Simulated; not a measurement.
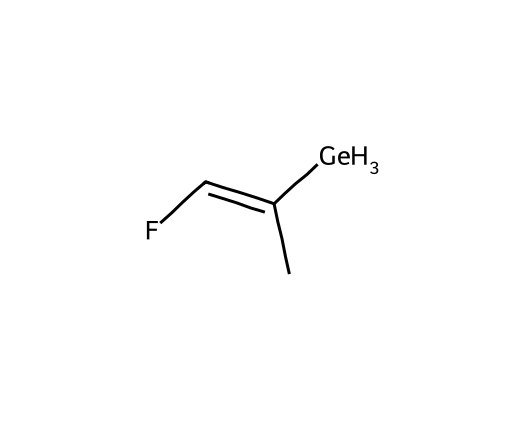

The picture comes from a calculation with the program.

Q: Give its SMILES.

A: C/[C]([GeH3])=C\F

Q: Give the formula, hydrogens included.

A: C3H7FGe.

Q: An optimisation with PBE0-D4/def2-TZVP gave a structure of which point group?

A: Cs.

Run time: the PBE0-D4/def2-TZVP relaxation behind this (12 atoms in its input) took 83 s (wall time) on 4 threads of Arm Neoverse V1. The host was shared, so the time is rough. The program was a development build.
